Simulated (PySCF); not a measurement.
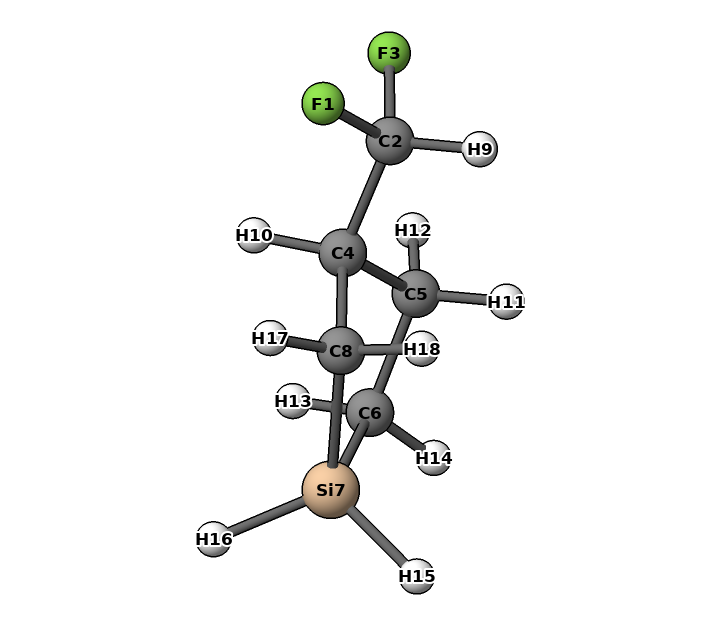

The questions are on ESP-fitted charges. Computed geometry: GFN2-xTB optimisation. No frequency run is at hand to confirm it as a minimum. Properties computed with PBE0/pcSseg-1, gas phase (PySCF 2.14.0).

Q: Which atom carries the highest charge (most positive or least negative)?

A: Si7 (0.41 e).

Q: And the lowest?

A: C8 (−0.34 e).

Give the ESP-fitted charges atom by atom.

```csv
atom,value (e)
F1,−0.20
C2,0.20
F3,−0.21
C4,0.02
C5,−0.08
C6,−0.26
Si7,0.41
C8,−0.34
H9,0.11
H10,0.11
H11,0.06
H12,0.05
H13,0.07
H14,0.08
H15,−0.11
H16,−0.11
H17,0.10
H18,0.10
```

The geometry is semi-empirical. Around Si such bond lengths and angles can be off by a tenth of an ångström or more and by several degrees, and values that hang on the shape move with them.

Run time: the PBE0/pcSseg-1 NMR shielding run behind this (18 atoms in its input) needed 24 s on one thread of Arm Neoverse V2, with a peak memory of 0.85 GiB. The host was shared with other jobs, which can slow a run.
